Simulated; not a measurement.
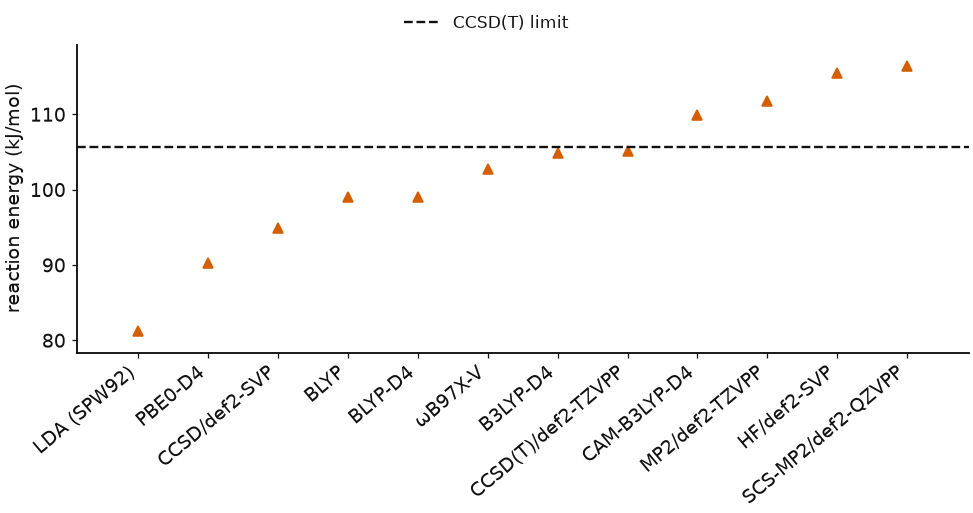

Electronic reaction energy of CH₆BFO₂Si (FCOBO[SiH3]) + BH₂OCl (OBCl) → BSiH₄OCl (OB([SiH3])Cl) + CH₄BFO₂ (OBOCF) (SMILES in brackets) at several levels (functionals in def2-TZVPP unless a basis is named), isolated molecules at PBE0-D4 triple-zeta geometries, minima by their frequencies, no zero-point or thermal terms. The line is frozen-core CCSD(T) at the basis limit (MP2 extrapolated from triple and quadruple zeta, plus CCSD(T) less MP2 in a smaller set). No dispersion term is added to BLYP. The distance of CCSD/def2-SVP, CCSD(T)/def2-TZVPP, MP2/def2-TZVPP, HF/def2-SVP and SCS-MP2/def2-QZVPP to the limit includes basis error.

### What range do the values span, the line included?

From 81.2 kJ/mol (LDA (SPW92)) to 116.5 kJ/mol (SCS-MP2/def2-QZVPP).

### What do zero-point energy and temperature add?

Zero-point change 1.7 kJ/mol; at 298.15 K and 1 bar the CCSD(T) limit plus thermal terms gives an enthalpy of reaction of 107.8 and a free energy of 106.9 kJ/mol (harmonic PBE0-D4 modes, ideal gas).

Note: one conformer of each flexible molecule.
